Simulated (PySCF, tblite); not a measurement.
# C3HBrF2N3−: geometry, infrared bands and NMR shifts

What infrared bands and NMR shifts should C3HBrF2N3− (`FC(F)c1n[n-]c(Br)n1`) show?

Computed with tblite 0.8.0 and PySCF 2.14.0, with density-fitted response routines of our own, on a single molecule in the gas phase. Atoms count from 0, in the outputs and in this text.

## (1) The starting structure

10 atoms, charge -1, multiplicity 1; geometry from: force field or distance geometry start.

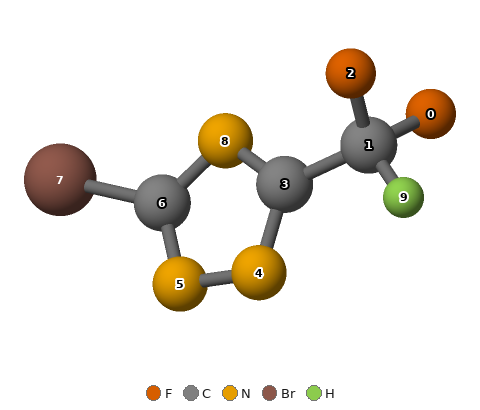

The starting geometry (fluorine orange, carbon grey, nitrogen amber, bromine brown, hydrogen green), atoms numbered; sticks join atoms by distance.

## (2) Geometry optimisation with GFN2-xTB

What the job is given:

```
{"job": {"kind": "relax", "xc": "GFN2-xTB", "basis": "xTB"}, "charge": -1, "multiplicity": 1}
F     -2.182600     0.101300     1.236800
C     -1.681300     0.177800    -0.040000
F     -2.017500     1.407600    -0.498500
C     -0.207200    -0.089200    -0.102800
N      0.324100    -1.120400    -0.807900
N      1.676800    -1.053800    -0.639600
C      1.907300    -0.002100     0.172300
Br     3.634200     0.547100     0.758400
N      0.774000     0.600800     0.528900
H     -2.219100    -0.564500    -0.630200
```

Launch:

```bash
> OMP_NUM_THREADS=1 python probes_run.py task.json out
```

This one command runs all jobs of the session in turn.

What it wrote:

```text
step      E/eV     max force
  0    -802.73240    2.213
  1    -802.85777    0.886
  2    -802.89509    0.763
  3    -802.91828    0.441
  4    -802.92962    0.261
  5    -802.93449    0.214
  6    -802.93771    0.158
  7    -802.94036    0.139
  8    -802.94141    0.058
  9    -802.94165    0.035
 10    -802.94174    0.028
 11    -802.94185    0.035
 12    -802.94201    0.038
 13    -802.94223    0.041
 14    -802.94248    0.044
 15    -802.94268    0.030
 16    -802.94276    0.020
 17    -802.94280    0.020
 18    -802.94283    0.017
 19    -802.94287    0.016
 20    -802.94290    0.012
 21    -802.94291    0.008
```

Along the way:

| step | energy from step 0 (eV) | largest force (eV/Å) |
| --- | --- | --- |
| 0 | 0.0000 | 2.2128 |
| 1 | -0.1254 | 0.8858 |
| 2 | -0.1627 | 0.7634 |
| 3 | -0.1859 | 0.4406 |
| 4 | -0.1972 | 0.2612 |
| 5 | -0.2021 | 0.2136 |
| 6 | -0.2053 | 0.1581 |
| 7 | -0.2080 | 0.1390 |
| 8 | -0.2090 | 0.0576 |
| 9 | -0.2092 | 0.0348 |
| 10 | -0.2093 | 0.0283 |
| 11 | -0.2095 | 0.0351 |
| 12 | -0.2096 | 0.0384 |
| 13 | -0.2098 | 0.0408 |
| 14 | -0.2101 | 0.0439 |
| 15 | -0.2103 | 0.0305 |
| 16 | -0.2104 | 0.0201 |
| 17 | -0.2104 | 0.0198 |
| 18 | -0.2104 | 0.0166 |
| 19 | -0.2105 | 0.0162 |
| 20 | -0.2105 | 0.0120 |
| 21 | -0.2105 | 0.0082 |

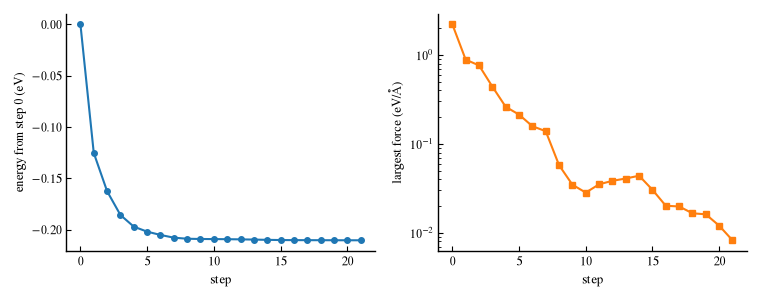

Energy and largest force along the relaxation.

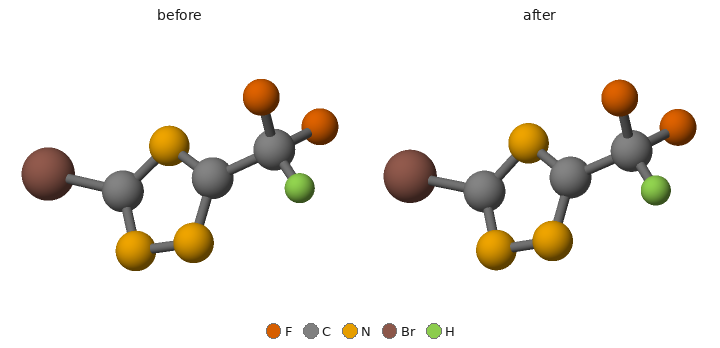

The geometry before (left) and after (right).

Distances of close pairs at the start and the end, largest changes first:

| bond | before (Å) | after (Å) | change (Å) |
| --- | --- | --- | --- |
| N5–C6 | 1.348 | 1.317 | -0.031 |
| C6–Br7 | 1.905 | 1.876 | -0.029 |
| N4–N5 | 1.365 | 1.338 | -0.027 |
| C3–N4 | 1.358 | 1.332 | -0.026 |
| C1–C3 | 1.499 | 1.477 | -0.023 |
| C1–F2 | 1.355 | 1.369 | +0.014 |
| C3–N8 | 1.356 | 1.344 | -0.012 |
| C1–H9 | 1.090 | 1.101 | +0.011 |

The next job starts from the end point, and lists it.

## (3) Vibrational analysis with GFN2-xTB

What the job is given:

```
{"job": {"kind": "ir", "xc": "GFN2-xTB", "basis": "xTB"}, "charge": -1, "multiplicity": 1}
F     -2.164914     0.098812     1.224903
C     -1.633321     0.162267    -0.034979
F     -2.002333     1.395363    -0.501057
C     -0.176390    -0.073951    -0.075727
N      0.315842    -1.084156    -0.790051
N      1.643297    -1.042156    -0.631746
C      1.849114    -0.012319     0.163739
Br     3.567051     0.501117     0.714262
N      0.762172     0.648932     0.558159
H     -2.151635    -0.589256    -0.650030
```

What it wrote:

```text
mode    cm-1     km/mol
  1      47.0      3.88
  2     102.5      1.45
  3     115.1      2.06
  4     227.7      0.25
  5     268.8     10.40
  6     318.0      0.96
  7     396.0      5.34
  8     435.4      3.78
  9     545.6      5.18
 10     671.8     10.31
 11     718.2     17.51
 12     777.8     62.50
 13     964.3    202.42
 14     993.0     70.42
 15    1012.2    147.24
 16    1088.6     37.15
 17    1187.8     21.19
 18    1261.8     13.51
 19    1269.2     54.36
 20    1296.8     88.83
 21    1371.3      7.85
 22    1434.7     49.09
 23    1481.2    150.99
 24    2909.6     50.85
```

Which atoms move in the most intense modes:

| cm⁻¹ | km/mol | atoms |
| --- | --- | --- |
| 778 | 62.5 | C1 58 %, H9 10 % |
| 964 | 202.4 | C1 65 %, F0 16 %, F2 16 % |
| 993 | 70.4 | C6 36 %, N5 32 %, N8 22 % |
| 1012 | 147.2 | C1 40 %, F2 13 %, F0 13 % |
| 1269 | 54.4 | H9 59 %, C1 20 %, N4 13 % |
| 1297 | 88.8 | C6 46 %, N8 38 % |
| 1481 | 151.0 | C3 37 %, C6 31 %, N8 20 % |
| 2910 | 50.9 | H9 94 % |

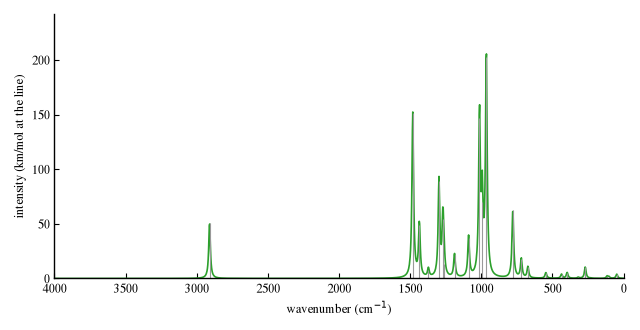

The infrared spectrum from these modes, unscaled. Lines are broadened to a width of 14 cm⁻¹ (Lorentzian).

## (4) NMR shieldings: PBE0/pcSseg-1

Settings changed since step 3:

```diff
@@ -1,2 +1,2 @@
-{"job": {"kind": "ir", "xc": "GFN2-xTB", "basis": "xTB"}, "charge": -1, "multiplicity": 1}
+{"job": {"kind": "nmr", "xc": "PBE0", "basis": "pcSseg-1"}, "charge": -1, "multiplicity": 1}
 F     -2.164914     0.098812     1.224903
```

Level: GIAO PBE0/pcSseg-1 NMR shielding, non-relativistic, gas phase.

What it wrote:

```text
coarse grid: 51304 points
cycle   1  E = -3051.8292461167  dE =  4.689e-01  |g| = 1.023e+00  |ddm| = 3.417e+00
cycle   2  E = -3051.7274168374  dE =  1.018e-01  |g| = 1.179e+00  |ddm| = 1.381e+00
cycle   3  E = -3051.9403678443  dE = -2.130e-01  |g| = 2.096e-01  |ddm| = 8.519e-01
cycle   4  E = -3051.9468552168  dE = -6.487e-03  |g| = 7.945e-02  |ddm| = 1.657e-01
cycle   5  E = -3051.9479614477  dE = -1.106e-03  |g| = 2.862e-02  |ddm| = 8.032e-02
cycle   6  E = -3051.9481253247  dE = -1.639e-04  |g| = 6.823e-03  |ddm| = 2.562e-02
cycle   7  E = -3051.9481343239  dE = -8.999e-06  |g| = 1.842e-03  |ddm| = 6.964e-03
final grid: 108256 points
cycle   8  E = -3051.9480944338  dE =  1.053e-06  |g| = 2.851e-03  |ddm| = 3.757e-03
cycle   9  E = -3051.9480906952  dE =  3.739e-06  |g| = 5.003e-03  |ddm| = 6.199e-03
cycle  10  E = -3051.9480961803  dE = -5.485e-06  |g| = 4.621e-04  |ddm| = 4.070e-03
cycle  11  E = -3051.9480962229  dE = -4.263e-08  |g| = 6.721e-05  |ddm| = 3.561e-04
cycle  12  E = -3051.9480962237  dE = -7.940e-10  |g| = 2.464e-05  |ddm| = 6.891e-05
converged SCF energy = -3051.9480962237

GIAO shielding tensors (ppm)
atom      isotropic    diamagn.    paramagn.     s11        s22        s33       span
  0 F      303.297     471.646    -168.349    193.484    337.144    379.263    185.779
  1 C       63.829     232.234    -168.405     55.128     63.671     72.689     17.561
  2 F      303.190     471.634    -168.445    193.295    337.023    379.251    185.956
  3 C       25.417     256.638    -231.221    -59.868     31.634    104.486    164.354
  4 N     -113.629     330.871    -444.500   -342.307   -146.028    147.447    489.754
  5 N      -89.716     330.868    -420.584   -287.030   -126.807    144.689    431.719
  6 C       33.604     251.878    -218.274    -54.243     41.555    113.501    167.745
  7 Br    2273.585    3121.231    -847.647   1827.037   1966.897   3026.820   1199.783
  8 N      -16.830     329.503    -346.333   -167.032    -87.544    204.086    371.118
  9 H       24.974      27.014      -2.040     22.801     23.816     28.305      5.504
```

It took 47 s on 1 thread of Arm Neoverse N1, shared host; peak memory 0.86 GiB.

Shifts follow as δ = σ(reference) − σ, with reference shieldings (ppm) from runs at the same level and on the same kind of geometry: 1H TMS 31.72, 13C TMS 186.9, 19F CFCl3 170.9, 15N NH3 267.7, 79Br HBr 2622. The references are single molecules in the gas phase, so shifts against H2O, NH3, PH3, H3PO4 or CFCl3 are not on the usual liquid scales and can be off by tens of ppm. Atoms listed in one row are averaged.

| atoms | environment | σ (ppm) | δ (ppm) |
| --- | --- | --- | --- |
| C3 | substituted aromatic carbon next to a ring nitrogen | 25.4 | 161.5 |
| C6 | aromatic carbon bearing bromine | 33.6 | 153.3 |
| C1 | sp3 CH bonded to 2 F, on an aromatic ring | 63.8 | 123.1 |
| H9 | hydrogen on an sp3 CH bonded to 2 F, on an aromatic ring | 24.97 | 6.74 |
| F0, F2 | fluorine of a CF2 group | 303.2 | -132.3 |
| N4 | pyridine-type nitrogen of an azole | -113.6 | 381.4 |
| N5 | pyridine-type nitrogen of an azole | -89.7 | 357.4 |
| N8 | pyridine-type nitrogen of an azole | -16.8 | 284.6 |
| Br7 | bromine bonded to C | 2274 | 348 |

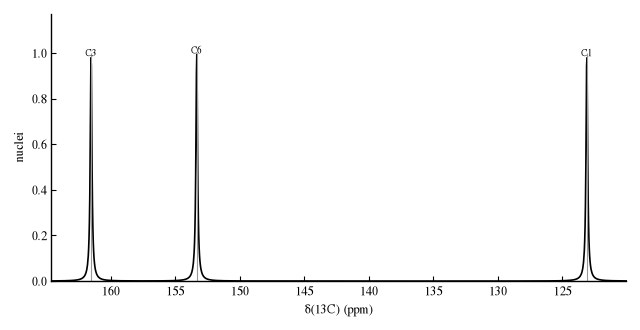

13C lines at the computed shifts, without couplings. Lines are broadened to a width of 0.15 ppm (Lorentzian).

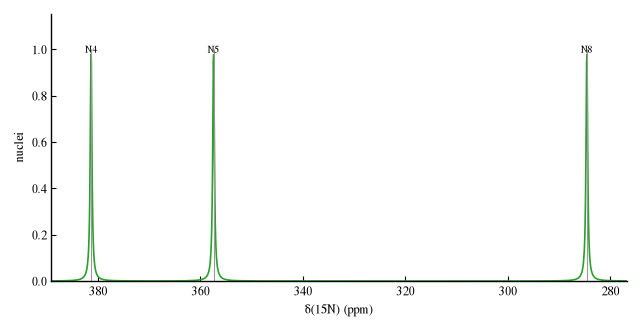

15N lines at the computed shifts, without couplings. Lines are broadened to a width of 0.39 ppm (Lorentzian).

Charges from the same density, by scheme (e):

| atoms | Mulliken | IAO | Hirshfeld | ESP fit |
| --- | --- | --- | --- | --- |
| F0, F2 | -0.33 | -0.33 | -0.14 | -0.21 |
| C1 | 0.61 | 0.43 | 0.12 | 0.09 |
| C3 | 0.07 | 0.08 | -0.01 | 0.70 |
| N4 | -0.34 | -0.30 | -0.22 | -0.52 |
| N5 | -0.31 | -0.30 | -0.24 | -0.47 |
| C6 | 0.25 | 0.07 | 0.02 | 0.57 |
| Br7 | -0.22 | -0.05 | -0.13 | -0.25 |
| N8 | -0.47 | -0.41 | -0.28 | -0.77 |

Hirshfeld charges:

| atom | value (e) |
| --- | --- |
| F0 | -0.14 |
| C1 | 0.12 |
| F2 | -0.14 |
| C3 | -0.01 |
| N4 | -0.22 |
| N5 | -0.24 |
| C6 | 0.02 |
| Br7 | -0.13 |
| N8 | -0.28 |
| H9 | 0.03 |

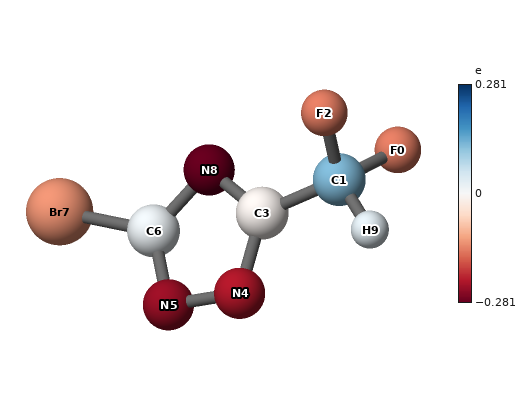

Hirshfeld charges, as colours on the atoms.

Mayer bond orders: F0–C1 0.94, C1–F2 0.94, C1–C3 1.00, C3–N4 1.50, N4–N5 1.28, N5–C6 1.52, C6–Br7 0.92, C6–N8 1.46, N8–C3 1.38.

Ring of atoms C3, N4, N5, C6, N8: NICS(0) -11.6, NICS(1) -12.3, NICS(1)zz -32.1 ppm (means of both faces).

Orbitals, density, ELF and potential are computed afterwards from the orbital file.

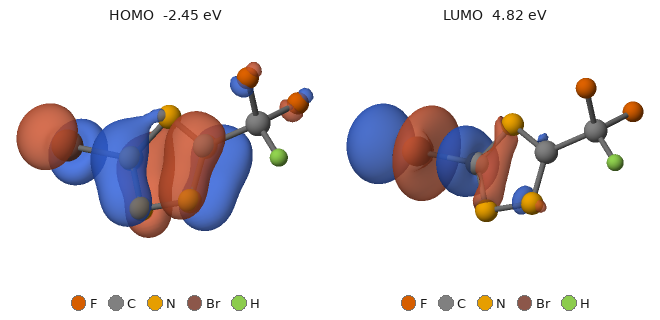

PBE0/pcSseg-1 orbitals near the gap, drawn at the value that encloses 70 % of each; the two colours are the two signs.

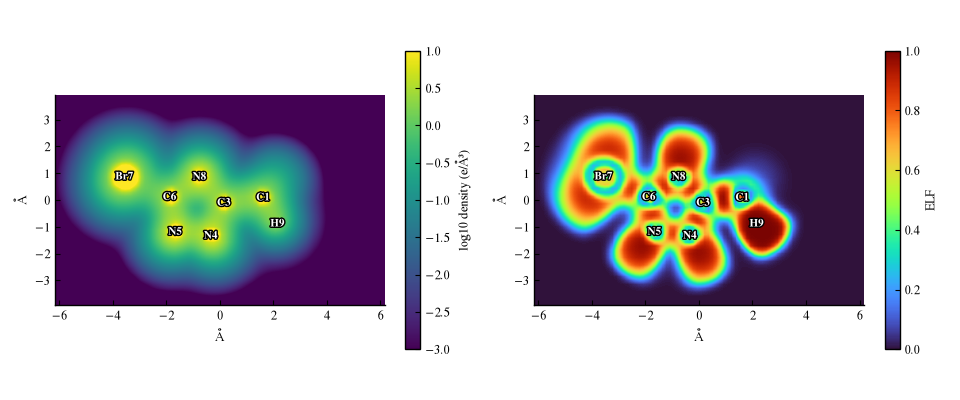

Density (left) and ELF (right) in a plane through or near 8 of the atoms.

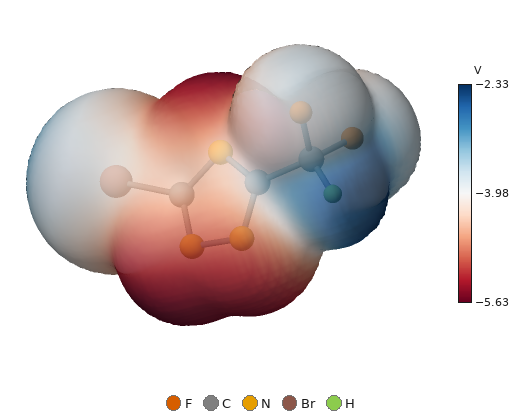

The potential that a unit positive charge feels on the 0.002 e/bohr³ surface, from -5.63 V near N5 to -2.33 V near H9.

## (5) What came out

| quantity | value |
| --- | --- |
| strongest single infrared mode (GFN2-xTB) | 964 cm⁻¹, 202 km/mol |
| zero-point energy (GFN2-xTB) | 29.9 kcal/mol |
| 13C shifts against TMS (PBE0/pcSseg-1) | 161.5, 153.3, 123.1 ppm |
| 1H shifts against TMS (PBE0/pcSseg-1) | 6.74 ppm |
| 19F shifts against CFCl3 (PBE0/pcSseg-1, means over atoms taken as alike) | -132.3 ppm |
| 15N shifts against NH3 (PBE0/pcSseg-1) | 381.4, 357.4, 284.6 ppm |
| 79Br shifts against HBr (PBE0/pcSseg-1) | 348 ppm |

In words: Relaxing lowered the energy by 0.211 eV in 21 steps; the close pair that moved most is N5–C6, from 1.348 to 1.317 Å. No mode is imaginary among the 24: a minimum at this level. The strongest single mode, at 964 cm⁻¹, moves mainly C1. GFN2-xTB is a fitted tight-binding method: band positions and strengths are rough. Its intensities can rank the bands wrongly. C6 stands next to heavy halogen, whose spin-orbit shielding this run leaves out, so the computed shift lies too far downfield, most of all for carbon beside Br or I. At PBE0/pcSseg-1: Shielding is most anisotropic at Br7 (span 1200 ppm, paramagnetic term -848 ppm). NICS(1)zz of -32 ppm above the planar ring from C3 marks a diatropic (aromatic) ring current. Spin-orbit coupling is left out, which matters for shieldings and couplings at and beside the heavy atoms.
